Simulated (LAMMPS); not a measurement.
**Run report: GaAs, geometry relaxation**

System: GaAs (slab, 2 atoms in the cell).
Method: classical potential GaAs.bop.table (style bop) (LAMMPS 22 Jul 2025 update 4).

The geometry comes from this level: r2SCAN.

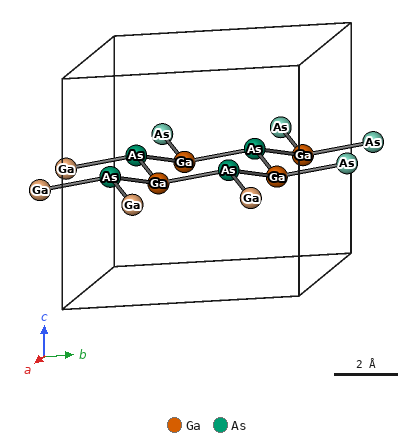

**Figure 1.** The input geometry (ball-and-stick view of the 2 × 2 repeat of the cell, with the vacuum cut short, seen slightly off an axis; neighbours outside the cell are drawn fainter).

**Input file**
```
units metal
boundary p p p
atom_style atomic
read_data data.lmp
pair_style bop
pair_coeff * * GaAs.bop.table Ga As
comm_modify cutoff 15.0
thermo_style custom step pe press pxx pyy pzz pyz pxz pxy vol fmax
thermo_modify format float %.8f
dump 1 all custom 10 dump.lmp id type x y z fx fy fz
dump_modify 1 sort id format float %.8f
thermo 10
fix 1 all box/relax x 0.0 y 0.0 xy 0.0 vmax 0.001
min_style cg
minimize 0.0 1.0e-6 400 4000
minimize 0.0 1.0e-6 400 4000
unfix 1
undump 1
write_dump all custom end.lmp id type x y z modify sort id format float %.8f
run 0
```

**File data.lmp**
```
crystal

2 atoms
2 atom types

0.0 3.99393372 xlo xhi
0.0 3.45884806 ylo yhi
0.0 24.60000000 zlo zhi
-1.99696686 -0.00000000 -0.00000000 xy xz yz

Masses

1 69.7230
2 74.9216

Atoms

1 1 -0.00000000 2.30589871 7.94200676
2 2 1.99696686 1.15294935 8.45799324
```

Launched with:
```bash
lmp -in in.lmp -log none -nocite
```

**Log**
```
using 1 OpenMP thread(s) per MPI task
Reading data file ...
  triclinic box = (0 0 0) to (3.9939337 3.4588481 24.6) with tilt (-1.9969669 -0 -0)
WARNING: Triclinic box skew is large. LAMMPS will run inefficiently. (src/src/domain.cpp:221)
  1 by 1 by 1 MPI processor grid
  reading atoms ...
  2 atoms
  read_data CPU = 0.000 seconds
Neighbor list info ...
  max neighbors/atom: 2000, page size: 100000
  master list distance cutoff = 5.7
  ghost atom cutoff = 15
  binsize = 2.85, bins = 3 2 9
  1 neighbor lists, perpetual/occasional/extra = 1 0 0
  (1) pair bop, perpetual
      attributes: full, newton on, ghost
      pair build: full/bin/ghost
      stencil: full/ghost/bin/3d
      bin: standard
Setting up cg style minimization ...
  Unit style    : metal
  Current step  : 0
WARNING: Energy due to 6 extra global DOFs will be included in minimizer energies
 (src/src/min.cpp:222)
Per MPI rank memory allocation (min/avg/max) = 5.436 | 5.436 | 5.436 Mbytes
   Step         PotEng         Press           Pxx            Pyy            Pzz            Pyz            Pxz            Pxy           Volume          Fmax
         0  -5.19151439 7924.84243443 11517.74384841 11517.74458347 739.03887141 0.00024992 -0.00000000 0.00000000 339.83448352 0.30379880
        10  -5.23265268 5263.33465927 7709.53881957 7710.62685162 369.83830664 -1.36614582 114.44047095 -400.56362859 346.66488494 0.15441453
        20  -5.25795487 2856.62781484 4261.67134105 4266.63607145 41.57603202 -3.44103443 159.81810243 -659.31886433 353.56178506 0.06788036
        30  -5.26964458 723.93651782 1203.90908997 1212.08099291 -244.18052943 -2.89558961 110.00248924 -682.09798645 360.51835392 0.10612695
        40  -5.27614244 -34.38215177 130.50647051 127.97032435 -361.62325018 0.59821941 -30.61239324 -174.57076539 364.89301458 0.16848866
        50  -5.30687120 -53.79790098 144.53267925 143.53567059 -449.46205278 -0.11003262 -0.28586660 -65.44822575 371.49375822 0.29212729
        60  -5.40725077 -6.31788072 0.98560273 -19.85151947 -0.08772542 -0.02401993 -0.00830997 11.57732805 377.49787106 0.00761032
        70  -5.40726160 -0.00043066 0.00201655 -0.00330854 -0.00000000 -0.00000000 -0.00000000 0.00288444 377.47555826 0.00000093
        71  -5.40726160 0.00009813 0.00105583 -0.00076144 -0.00000000 -0.00000000 0.00000000 -0.00156119 377.47555637 0.00000017
Loop time of 0.00472982 on 1 procs for 71 steps with 2 atoms

90.6% CPU use with 1 MPI tasks x 1 OpenMP threads

Minimization stats:
  Stopping criterion = force tolerance
  Energy initial, next-to-last, final =
     -5.19151439331807  -5.40726160406388  -5.40726160406392
  Force two-norm initial, final = 3.4815432 5.7910603e-07
  Force max component initial, final = 2.443006 4.0298826e-07
  Final line search alpha, max atom move = 1 4.0298826e-07
  Iterations, force evaluations = 71 84

MPI task timing breakdown:
Section |  min time  |  avg time  |  max time  |%varavg| %total
---------------------------------------------------------------
Pair    | 0.0037877  | 0.0037877  | 0.0037877  |   0.0 | 80.08
Neigh   | 0          | 0          | 0          |   0.0 |  0.00
Comm    | 0.00013497 | 0.00013497 | 0.00013497 |   0.0 |  2.85
Output  | 0.0001915  | 0.0001915  | 0.0001915  |   0.0 |  4.05
Modify  | 0          | 0          | 0          |   0.0 |  0.00
Other   |            | 0.0006156  |            |       | 13.02

Nlocal:              2 ave           2 max           2 min
Histogram: 1 0 0 0 0 0 0 0 0 0
Nghost:            398 ave         398 max         398 min
Histogram: 1 0 0 0 0 0 0 0 0 0
Neighs:              0 ave           0 max           0 min
Histogram: 1 0 0 0 0 0 0 0 0 0
FullNghs:           24 ave          24 max          24 min
Histogram: 1 0 0 0 0 0 0 0 0 0

Total # of neighbors = 24
Ave neighs/atom = 12
Neighbor list builds = 0
Dangerous builds = 0
Setting up cg style minimization ...
  Unit style    : metal
  Current step  : 71
WARNING: Energy due to 6 extra global DOFs will be included in minimizer energies
 (src/src/min.cpp:222)
Per MPI rank memory allocation (min/avg/max) = 6.686 | 6.686 | 6.686 Mbytes
   Step         PotEng         Press           Pxx            Pyy            Pzz            Pyz            Pxz            Pxy           Volume          Fmax
        71  -5.40726160 0.00009813 0.00105583 -0.00076144 -0.00000000 -0.00000000 0.00000000 -0.00156119 377.47555637 0.00000017
        72  -5.40726160 -0.00012408 -0.00076788 0.00039564 -0.00000000 0.00000000 -0.00000000 -0.00069468 377.47555716 0.00000012
Loop time of 0.000166203 on 1 procs for 1 steps with 2 atoms

100.5% CPU use with 1 MPI tasks x 1 OpenMP threads

Minimization stats:
  Stopping criterion = force tolerance
  Energy initial, next-to-last, final =
     -5.40726160406392  -5.40726160406392  -5.40726160406393
  Force two-norm initial, final = 6.0227185e-07 3.8630298e-07
  Force max component initial, final = 4.2472037e-07 1.8898602e-07
  Final line search alpha, max atom move = 1 1.8898602e-07
  Iterations, force evaluations = 1 2

MPI task timing breakdown:
Section |  min time  |  avg time  |  max time  |%varavg| %total
---------------------------------------------------------------
Pair    | 0.00011373 | 0.00011373 | 0.00011373 |   0.0 | 68.43
Neigh   | 0          | 0          | 0          |   0.0 |  0.00
Comm    | 4.542e-06  | 4.542e-06  | 4.542e-06  |   0.0 |  2.73
Output  | 0          | 0          | 0          |   0.0 |  0.00
Modify  | 0          | 0          | 0          |   0.0 |  0.00
Other   |            | 4.793e-05  |            |       | 28.84

Nlocal:              2 ave           2 max           2 min
Histogram: 1 0 0 0 0 0 0 0 0 0
Nghost:            322 ave         322 max         322 min
Histogram: 1 0 0 0 0 0 0 0 0 0
Neighs:              0 ave           0 max           0 min
Histogram: 1 0 0 0 0 0 0 0 0 0
FullNghs:           24 ave          24 max          24 min
Histogram: 1 0 0 0 0 0 0 0 0 0

Total # of neighbors = 24
Ave neighs/atom = 12
Neighbor list builds = 0
Dangerous builds = 0
WARNING: No fixes with time integration, atoms won't move
Setting up Verlet run ...
  Unit style    : metal
  Current step  : 72
  Time step     : 0.001
Per MPI rank memory allocation (min/avg/max) = 4.311 | 4.311 | 4.311 Mbytes
   Step         PotEng         Press           Pxx            Pyy            Pzz            Pyz            Pxz            Pxy           Volume          Fmax
        72  -5.40726160 -0.00012408 -0.00076788 0.00039564 -0.00000000 0.00000000 -0.00000000 -0.00069468 377.47555716 0.00000012
Loop time of 1.235e-06 on 1 procs for 0 steps with 2 atoms

81.0% CPU use with 1 MPI tasks x 1 OpenMP threads

MPI task timing breakdown:
Section |  min time  |  avg time  |  max time  |%varavg| %total
---------------------------------------------------------------
Pair    | 0          | 0          | 0          |   0.0 |  0.00
Neigh   | 0          | 0          | 0          |   0.0 |  0.00
Comm    | 0          | 0          | 0          |   0.0 |  0.00
Output  | 0          | 0          | 0          |   0.0 |  0.00
Modify  | 0          | 0          | 0          |   0.0 |  0.00
Other   |            | 1.235e-06  |            |       |100.00

Nlocal:              2 ave           2 max           2 min
Histogram: 1 0 0 0 0 0 0 0 0 0
Nghost:            322 ave         322 max         322 min
Histogram: 1 0 0 0 0 0 0 0 0 0
Neighs:              0 ave           0 max           0 min
Histogram: 1 0 0 0 0 0 0 0 0 0
FullNghs:           24 ave          24 max          24 min
Histogram: 1 0 0 0 0 0 0 0 0 0

Total # of neighbors = 24
Ave neighs/atom = 12
Neighbor list builds = 0
Dangerous builds = 0
```

**Trajectory as extended XYZ (Å, eV, eV/Å), 10 frames, from step=0 to step=72**
```
2
Lattice="3.9939 0.0000 0.0000 -1.9970 3.4588 0.0000 0.0000 0.0000 24.6000" Properties=species:S:1:pos:R:3:forces:R:3 step=0 energy=-5.19151 pressure_GPa=0.79
Ga    0.0000    2.3059    7.9420    0.0000   0.0000  -0.3038
As    1.9970    1.1529    8.4580    0.0000   0.0000   0.3038
2
Lattice="4.0339 0.0000 0.0000 -1.9979 3.4934 0.0000 0.0000 0.0000 24.6000" Properties=species:S:1:pos:R:3:forces:R:3 step=10 energy=-5.23265 pressure_GPa=0.53
Ga   -0.0074    2.3117    7.9409   -0.0478   0.0006  -0.1544
As    2.0034    1.1472    8.4591    0.0478  -0.0006   0.1544
2
Lattice="4.0738 0.0000 0.0000 -2.0021 3.5280 0.0000 0.0000 0.0000 24.6000" Properties=species:S:1:pos:R:3:forces:R:3 step=20 energy=-5.25795 pressure_GPa=0.29
Ga   -0.0174    2.3174    7.9402   -0.0679   0.0015  -0.0177
As    2.0091    1.1414    8.4598    0.0679  -0.0015   0.0177
2
Lattice="4.1136 0.0000 0.0000 -2.0148 3.5626 0.0000 0.0000 0.0000 24.6000" Properties=species:S:1:pos:R:3:forces:R:3 step=30 energy=-5.26964 pressure_GPa=0.07
Ga   -0.0336    2.3232    7.9411   -0.0478   0.0013   0.1061
As    2.0127    1.1356    8.4589    0.0478  -0.0013  -0.1061
2
Lattice="4.1384 0.0000 0.0000 -2.0526 3.5842 0.0000 0.0000 0.0000 24.6000" Properties=species:S:1:pos:R:3:forces:R:3 step=40 energy=-5.27614 pressure_GPa=-0.00
Ga   -0.0632    2.3268    7.9556    0.0143  -0.0003   0.1685
As    2.0046    1.1320    8.4444   -0.0143   0.0003  -0.1685
2
Lattice="4.1758 0.0000 0.0000 -2.0826 3.6164 0.0000 0.0000 0.0000 24.6000" Properties=species:S:1:pos:R:3:forces:R:3 step=50 energy=-5.30687 pressure_GPa=-0.01
Ga   -0.0879    2.3322    8.0216    0.0002   0.0001   0.2921
As    1.9992    1.1267    8.3784   -0.0002  -0.0001  -0.2921
2
Lattice="4.2093 0.0000 0.0000 -2.1054 3.6456 0.0000 0.0000 0.0000 24.6000" Properties=species:S:1:pos:R:3:forces:R:3 step=60 energy=-5.40725 pressure_GPa=-0.00
Ga   -0.1081    2.3370    8.1986    0.0007   0.0021   0.0076
As    1.9967    1.1219    8.2014   -0.0007  -0.0021  -0.0076
2
Lattice="4.2093 0.0000 0.0000 -2.1047 3.6454 0.0000 0.0000 0.0000 24.6000" Properties=species:S:1:pos:R:3:forces:R:3 step=70 energy=-5.40726 pressure_GPa=-0.00
Ga   -0.1077    2.3370    8.2000    0.0000   0.0000   0.0000
As    1.9970    1.1219    8.2000    0.0000   0.0000   0.0000
2
Lattice="4.2093 0.0000 0.0000 -2.1047 3.6454 0.0000 0.0000 0.0000 24.6000" Properties=species:S:1:pos:R:3:forces:R:3 step=71 energy=-5.40726 pressure_GPa=0.00
Ga   -0.1077    2.3370    8.2000    0.0000   0.0000   0.0000
As    1.9970    1.1219    8.2000    0.0000   0.0000   0.0000
2
Lattice="4.2093 0.0000 0.0000 -2.1047 3.6454 0.0000 0.0000 0.0000 24.6000" Properties=species:S:1:pos:R:3:forces:R:3 step=72 energy=-5.40726 pressure_GPa=-0.00
Ga   -0.1077    2.3370    8.2000    0.0000   0.0000   0.0000
As    1.9970    1.1219    8.2000    0.0000   0.0000   0.0000
```

**Key numbers**

- outcome: converged
- potential energy: −5.4073 eV
- final volume: 377.48 Å³
- hardware: 1 thread of Arm Neoverse V1, 24 GiB of memory available, shared host
- peak memory: 0.032 GiB

Timing: the LAMMPS run behind this (2 atoms in its input) took 0.13 s of wall time on one thread of Arm Neoverse V1. The machine was shared, so the time is rough.
